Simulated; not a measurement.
**Single-point calculation of HfTe₂**

The run: single-point calculation of HfTe₂ (slab, 6 atoms in the cell). Method and program: DFT, PBE, dispersion d3bj, plane waves, PAW, PAW set soft_1, no spin polarisation.

Figures and captions count atoms from 1; the log counts them from 0 in places.

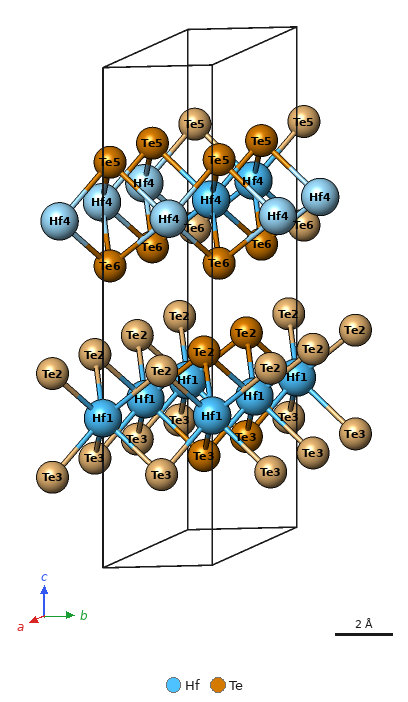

**Figure 1.** The structure (ball-and-stick view of the 2 × 1 repeat of the cell, with the vacuum cut short, seen slightly off an axis; neighbours outside the cell are drawn fainter; atoms are numbered from 1 in the order of the input). An atom can appear more than once, as a periodic image. Near neighbours in the periodic cell (some may lie outside the picture): Hf has 6 Te at 2.90 Å; Te has 3 Hf at 2.90 Å.

Input:
```yaml
crystal:
  lattice:
    - [3.8655175352, 0.0, 0.0]
    - [-1.9327587676, 3.3476363843, 0.0]
    - [0.0, 0.0, 24.9182515698]
  atoms:
    - { symbol: Hf, position: [0.0, 0.0, 0.2550164033] }
    - { symbol: Te, position: [0.3333333333, 0.6666666667, 0.329442287] }
    - { symbol: Te, position: [0.3333333333, 0.6666666667, 0.1805905197] }
    - { symbol: Hf, position: [1.1666666667, 1.6666666667, 0.5435248392] }
    - { symbol: Te, position: [0.8333333333, 1.0, 0.6179507229] }
    - { symbol: Te, position: [0.8333333333, 1.0, 0.4690989555] }
kpoints:
  mp_grid: { grid: [9, 9, 1] }
hamiltonian:
  xc: pbe
  pseudopotentials: { kind: paw, paw: { folder: soft_1 } }
  dispersion: d3bj
scf:
  occupations: { method: gaussian, width: 0.05 }
output:
  forces: true
  eigenvalues: true
efield:
  axis: 3
  dipole_correction: true
  ramp_width: 0.04
accuracy: low
```

Hardware: 2 threads of Arm Neoverse N1, 98 GiB of memory available, shared host.

Launch command:
```bash
dft run input.yaml --threads 2 --pin off --max-ram 6144MiB --backend cpu --events-out ev --progress --plain --runs-dir out
```

What the program printed:
```
Engine: dft, aarch64-unknown-linux-gnu
Pseudopotentials: kind: paw
Pseudopotential: Hf, paw, valence charge 26, recommended cutoff 420 eV (normal), [file]
Pseudopotential: Te, paw, valence charge 16, recommended cutoff 420 eV (normal), [file]
Functional definition: PBE
  parameter kappa = 0.804
  parameter beta = 0.06672455060314922
  exchange = pbe_x(kappa = kappa, mu = beta*pi^2/3)
  correlation = pbe_c(beta = beta)
Crystal: 6 atoms, lattice volume = 322.451 Å³
Basis set: ecut = 420 eV, 6347 PW (Γ), exchange–correlation on 54×54×360 points (8 copies of the dense FFT grid, shifted against one another)
Bands: 70, of which v1, the nominal top of the filled ones, is band 58 counted from 1 (57 counted from 0)
Symmetry: 1 space group operations
k-points: 41 of 81 (time reversal used)
Non-local potential: Hf, projectors of the file, l = 0: 3, l = 1: 2, l = 2: 2, l = 3: 3
Non-local potential: Te, projectors of the file, l = 0: 2, l = 1: 2, l = 2: 2, l = 3: 1
PAW form: soft (Blöchl's): semilocal exchange-correlation on the pseudo side does not see the compensation charge
PAW one-centre angular grid: Hf, 590 points (default); XC on 64 Gauss nodes
PAW one-centre angular grid: Te, 590 points (default); XC on 64 Gauss nodes
Initial density: superposition of atomic densities (neutral atoms: chi_scale 0, normalization atom)
Initial wavefunctions: pseudopotential atomic-orbital guess
Functional: x = pbe(κ = 0.804, μ = 0.2195149727645171), c = pbe(β = 0.06672455060314922)
iter 1 solved again at ethr=2.11e-3 eV; its pass at ethr=3.10e-3 eV (dr2=2.45e0 eV) is discarded
SCF iter   1: F=—  HF=-59371.438662 eV  |F-HF|=—  |Δ(HF+E_count)|=         —  Δρ=2.27e-2  dr2=2.42e0  ethr=2.11e-3  p=0.000 e·Å  D=8.41e-7 V/Å  ΔV_dip=-0.00 eV  dr2_dipole=1.99e-10  V_vac-E_F(+/−)=5.96/5.96 eV  ⟨swp⟩=1.2  Hψ=14601  notcnv=0
efield: sawtooth ramp at fractional position 0.8793 (placed from the atoms, in the widest stretch of the axis that holds none; the zero of the levels goes with the place), width 0.0400; the density the first Hamiltonian is built on has a dipole p = 0.000 e·Å; the dipole correction subtracts the counter field D = 8.41e-7 V/Å, which shifts the + side's vacuum level by -0.00 eV against the − side's; the planar-averaged density in the ramp window peaks in size at 5.2e-6 e/Å³
preconditioner: auto → Resta (q_TF=auto, 2.301 Å⁻¹)  ε∞=3.1  [insulator: Δε(μ)=0.369 eV  Ē_g=11.040 eV  σ=0.050 eV  W_gap=1.00  n_scr=84 (ndim 8)  ℏωp=16.0 eV  f_vac=0.431  D(μ)=0.00/eV (n_scr^D=0)  ε∞_Penn≈3.1  vacuum switching on, ρ_ref=8.8e-3 e/Å³]
SCF iter   2: F=—  HF=-59370.985609 eV  |F-HF|=—  |Δ(HF+E_count)|=   4.53e-1  Δρ=1.15e-2  dr2=5.59e-1  ethr=2.09e-3  p=-0.000 e·Å  D=-1.25e-6 V/Å  ΔV_dip=0.00 eV  dr2_dipole=1.36e-9  V_vac-E_F(+/−)=5.87/5.87 eV  ⟨swp⟩=3.3  Hψ=4457  notcnv=0  defer=1
SCF iter   3: F=—  HF=-59370.930246 eV  |F-HF|=—  |Δ(HF+E_count)|=   5.54e-2  Δρ=5.99e-3  dr2=1.98e-1  ethr=4.81e-4  p=0.000 e·Å  D=1.15e-5 V/Å  ΔV_dip=-0.00 eV  dr2_dipole=1.94e-8  V_vac-E_F(+/−)=5.38/5.38 eV  ⟨swp⟩=3.5  Hψ=5014  notcnv=0  defer=8
SCF iter   4: F=—  HF=-59370.892238 eV  |F-HF|=—  |Δ(HF+E_count)|=   3.80e-2  Δρ=1.81e-3  dr2=1.05e-2  ethr=1.70e-4  p=-0.000 e·Å  D=-1.42e-5 V/Å  ΔV_dip=0.00 eV  dr2_dipole=6.35e-8  V_vac-E_F(+/−)=5.35/5.35 eV  ⟨swp⟩=3.0  Hψ=5255  notcnv=0  defer=66
SCF iter   5: F=—  HF=-59370.894016 eV  |F-HF|=—  |Δ(HF+E_count)|=   1.78e-3  Δρ=3.70e-4  dr2=2.26e-3  ethr=9.09e-6  p=0.000 e·Å  D=8.02e-5 V/Å  ΔV_dip=-0.00 eV  dr2_dipole=1.58e-6  V_vac-E_F(+/−)=5.31/5.31 eV  ⟨swp⟩=2.1  Hψ=4266  notcnv=0  defer=66
SCF iter   6: F=—  HF=-59370.894310 eV  |F-HF|=—  |Δ(HF+E_count)|=   2.94e-4  Δρ=2.94e-4  dr2=3.63e-3  ethr=1.95e-6  p=-0.000 e·Å  D=-1.61e-4 V/Å  ΔV_dip=0.00 eV  dr2_dipole=6.56e-6  V_vac-E_F(+/−)=5.27/5.26 eV  ⟨swp⟩=2.1  Hψ=3978  notcnv=0  defer=66
SCF iter   7: F=—  HF=-59370.894120 eV  |F-HF|=—  |Δ(HF+E_count)|=   1.90e-4  Δρ=1.14e-4  dr2=9.86e-5  ethr=1.95e-6  p=0.000 e·Å  D=5.70e-5 V/Å  ΔV_dip=-0.00 eV  dr2_dipole=7.66e-7  V_vac-E_F(+/−)=5.28/5.28 eV  ⟨swp⟩=2.0  Hψ=2969  notcnv=0  defer=66
SCF iter   8: F=—  HF=-59370.894177 eV  |F-HF|=—  |Δ(HF+E_count)|=   5.69e-5  Δρ=5.20e-5  dr2=2.12e-5  ethr=8.50e-8  p=-0.000 e·Å  D=-1.89e-4 V/Å  ΔV_dip=0.00 eV  dr2_dipole=9.20e-6  V_vac-E_F(+/−)=5.28/5.28 eV  ⟨swp⟩=2.0  Hψ=5194  notcnv=0  defer=66
SCF iter   9: F=—  HF=-59370.894193 eV  |F-HF|=—  |Δ(HF+E_count)|=   1.63e-5  Δρ=3.92e-5  dr2=7.32e-5  ethr=1.83e-8  p=0.001 e·Å  D=5.02e-4 V/Å  ΔV_dip=-0.01 eV  dr2_dipole=6.30e-5  V_vac-E_F(+/−)=5.27/5.28 eV  ⟨swp⟩=2.0  Hψ=3295  notcnv=0  defer=66  recentre
SCF iter  10: F=—  HF=-59370.894185 eV  |F-HF|=—  |Δ(HF+E_count)|=   8.00e-6  Δρ=1.98e-5  dr2=3.79e-6  ethr=1.83e-8  p=-0.000 e·Å  D=-8.96e-5 V/Å  ΔV_dip=0.00 eV  dr2_dipole=2.06e-6  V_vac-E_F(+/−)=5.28/5.28 eV  ⟨swp⟩=2.0  Hψ=3149  notcnv=0  defer=66
SCF iter  11: F=—  HF=-59370.894187 eV  |F-HF|=—  |Δ(HF+E_count)|=   1.60e-6  Δρ=4.34e-6  dr2=1.20e-7  ethr=3.27e-9  p=-0.000 e·Å  D=-1.09e-5 V/Å  ΔV_dip=0.00 eV  dr2_dipole=3.08e-8  V_vac-E_F(+/−)=5.28/5.28 eV  ⟨swp⟩=2.0  Hψ=3802  notcnv=0  defer=66
SCF iter  12: F=-59370.894187 eV  HF=-59370.894187 eV  |F-HF|=6.03e-9  |Δ(HF+E_count)|=   1.32e-7  Δρ=1.66e-6  dr2=1.17e-8  ethr=8.62e-11  p=-0.000 e·Å  D=-5.19e-7 V/Å  ΔV_dip=0.00 eV  dr2_dipole=2.33e-10  V_vac-E_F(+/−)=5.28/5.28 eV  ⟨swp⟩=9.5  Hψ=14213  notcnv=0
SCF 1 converged in 12 iterations: F = -59370.894187 eV  dr2 = 1.17e-8
  greatest PAW one-centre occupation: 0.998 electrons in one spin orbital (limit 2), on the Hf atom at site 3 (counted from 0), in its partial waves of l = 0
```

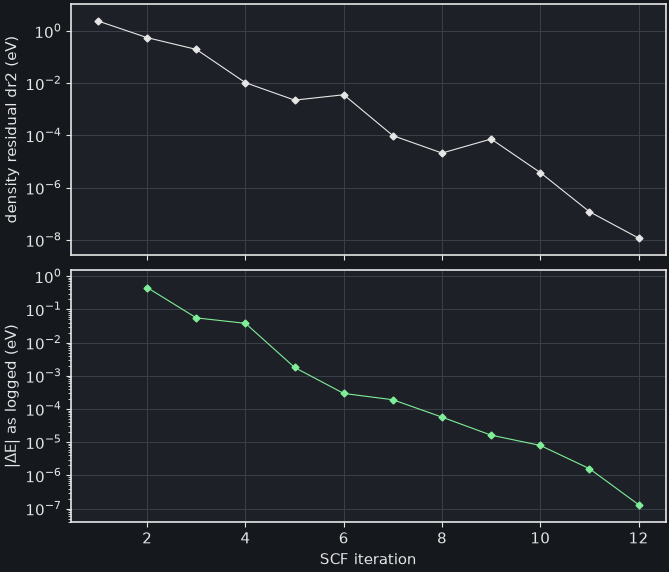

**Figure 2.** Convergence of the self-consistent field: density residual dr2 and size of the energy change against the SCF iteration. The residual comes down, with one marked jump up, by a factor of about 3, at step 9.

```
SCF converged after 12 iterations
Free energy (F): -59370.894187 eV
Harris-Foulkes:  -59370.894187 eV  (|F-HF|=6.03e-9)
Internal energy: -59370.894064 eV  (E = F + TS)
E sigma→0 (E₀):  -59370.894125 eV
Entropy (-TS):   -0.000124 eV (-0.021 meV/atom)
Fermi energy:    3.540301 eV
Dipole field:    D = 0.000016 V/Å  (p = 0.000028 e·Å, saw-weighted, corrected)
Work function:   Φ+ = 5.2770 eV   Φ− = 5.2774 eV
Levels:          The Fermi level and band energies are counted from a zero that moves with the ramp; work functions are not
--- Per-component energies (eV) ---
  E_band       = -2126.852103
  E_kinetic    = 1501.892013
  E_local      = -107306.451022  (includes V_loc(G=0)·N_el)
  E_nonlocal   = 385.443289
  E_hartree    = 52956.565620
  E_xc         = -1020.011684
  E_vxc        = -913.741990  (∫ρ·V_xc dr)
  E_paw        = -34083.097242  (= ΣΔE_a)
  E_vpaw       = -1707.115013  (= ΣTr[D̂ρ^β])
  E_aug_tail   = 0.000522  (compensation charges beyond the density's cutoff)
  E_efield     = 0.000000  (sawtooth field / dipole correction)
  E_vefield    = 0.000000  (∫n·V_field dr)
  E_ewald      = 28196.925699
  E_disp       = -2.161258  (pairwise vdW)
  E_smearing   = -0.000124  (= −TS)
  E_closure    = 0.000000  (closes the sum)
  Σ components = -59370.894187   (vs F -59370.894187, Δ=0.00e0)
--- Forces (eV/Å), atoms counted from 1 ---
  atom   1  Hf    -0.00307210    -0.00684921     0.04976085
  atom   2  Te    -0.04528310    -0.03164420     0.01075694
  atom   3  Te     0.01096803     0.00857296     0.00480401
  atom   4  Hf     0.00307177     0.00684904    -0.04974141
  atom   5  Te    -0.01096766    -0.00857284    -0.00479895
  atom   6  Te     0.04528304     0.03164416    -0.01077821
  max |Σ_I F_I| component: 3.24e-6 eV/Å
--- Band table (eV; the first three rows and the last of 41) ---
  k-point 0: bands = ["-58.8652", "-58.8651", "-32.3964", "-32.3961", "-32.3948", "-32.3947", "-32.3696", "-32.3681", "-32.3669", "-32.3668", "-32.3575", "-32.3564", "-32.3563", "-32.3562", "-32.3560", "-32.3559", "-32.3229", "-32.3229", "-32.3225", "-32.3225", "-32.3091", "-32.3091", "-27.4750", "-27.4749", "-27.4703", "-27.4702", "-27.4059", "-27.4058", "-8.8776", "-8.8752", "-8.8395", "-8.8391", "-8.7987", "-8.7983", "-8.7863", "-8.7861", "-8.7860", "-8.7858", "-8.7806", "-8.7803", "-8.7793", "-8.7790", "-8.1691", "-8.0490", "-7.1979", "-7.0146", "-1.1219", "-0.5576", "2.0376", "2.5155", "2.5292", "2.5357", "2.5482", "3.1061", "3.4087", "3.4391", "3.4415", "3.4687", "4.6913", "5.0950", "6.7308", "6.7694", "6.8267", "6.8273", "6.9052", "6.9457", "6.9566", "7.0301", "7.4343", "7.7654"]
  k-point 1: bands = ["-58.8649", "-58.8648", "-32.3963", "-32.3960", "-32.3941", "-32.3940", "-32.3698", "-32.3683", "-32.3671", "-32.3670", "-32.3571", "-32.3562", "-32.3561", "-32.3559", "-32.3554", "-32.3554", "-32.3232", "-32.3232", "-32.3226", "-32.3226", "-32.3087", "-32.3087", "-27.4823", "-27.4822", "-27.4759", "-27.4758", "-27.4029", "-27.4028", "-8.8720", "-8.8704", "-8.8408", "-8.8405", "-8.7983", "-8.7979", "-8.7866", "-8.7863", "-8.7855", "-8.7852", "-8.7812", "-8.7808", "-8.7803", "-8.7800", "-8.0455", "-7.9255", "-7.1224", "-6.9465", "-0.9619", "-0.4056", "1.9309", "1.9763", "2.0275", "2.6006", "2.6155", "2.7368", "3.1660", "3.1856", "3.2152", "3.3371", "4.6261", "4.8498", "6.5298", "6.6137", "6.6214", "6.7389", "6.8236", "6.8396", "7.0711", "7.0913", "8.1271", "8.3258"]
  k-point 2: bands = ["-58.8643", "-58.8642", "-32.3962", "-32.3960", "-32.3922", "-32.3922", "-32.3701", "-32.3689", "-32.3676", "-32.3675", "-32.3563", "-32.3562", "-32.3559", "-32.3551", "-32.3534", "-32.3534", "-32.3240", "-32.3240", "-32.3229", "-32.3229", "-32.3077", "-32.3077", "-27.5087", "-27.5086", "-27.4822", "-27.4821", "-27.3954", "-27.3953", "-8.8614", "-8.8608", "-8.8442", "-8.8439", "-8.7980", "-8.7976", "-8.7868", "-8.7865", "-8.7845", "-8.7842", "-8.7833", "-8.7830", "-8.7810", "-8.7807", "-7.7000", "-7.5835", "-6.9151", "-6.7620", "-0.5275", "-0.0259", "0.8936", "0.9126", "1.5447", "1.8167", "2.6456", "2.6934", "2.7326", "2.7841", "2.8045", "3.1177", "4.2474", "4.2837", "6.2490", "6.5288", "6.5415", "6.5955", "6.7135", "7.0359", "7.5738", "7.6376", "8.7593", "8.8800"]
  k-point 40: bands = ["-58.8631", "-58.8630", "-32.3944", "-32.3943", "-32.3910", "-32.3908", "-32.3716", "-32.3706", "-32.3677", "-32.3672", "-32.3559", "-32.3559", "-32.3543", "-32.3535", "-32.3502", "-32.3502", "-32.3249", "-32.3248", "-32.3238", "-32.3238", "-32.3060", "-32.3060", "-27.5527", "-27.5526", "-27.4936", "-27.4936", "-27.3825", "-27.3825", "-8.8503", "-8.8500", "-8.8488", "-8.8485", "-8.7978", "-8.7974", "-8.7893", "-8.7889", "-8.7864", "-8.7861", "-8.7819", "-8.7816", "-8.7807", "-8.7804", "-6.9529", "-6.8771", "-6.4828", "-6.4048", "-0.6615", "-0.5626", "0.2761", "0.4118", "0.6319", "0.8548", "1.8308", "1.8877", "2.2613", "2.3534", "2.5480", "2.9887", "4.0006", "4.1124", "6.3652", "6.5802", "6.7280", "6.7966", "7.1558", "7.5051", "7.8144", "8.0953", "8.2538", "8.4338"]
```

Results in brief:

- outcome: converged
- electrons treated: 116
- free energy: −59370.8942 eV
- Fermi energy: 3.540 eV
- gap on the k-point mesh: 0.16 eV
- largest force (length of the vector): 0.056 eV/Å
- wall time: 95 s (CPU time 3.2 min)
- peak memory: 0.94 GiB

Remarks:

Settings chosen away from the usual ones: accuracy set to low; basis.ecutwfc removed. These settings are looser than, or depart from, a standard set-up, so the numbers are not reference values for this system. The input asks for low accuracy. So coarse a mesh can miss the band edges, so the true gap of this method can be much smaller, or zero. Spin–orbit coupling is left out, which matters for Hf.
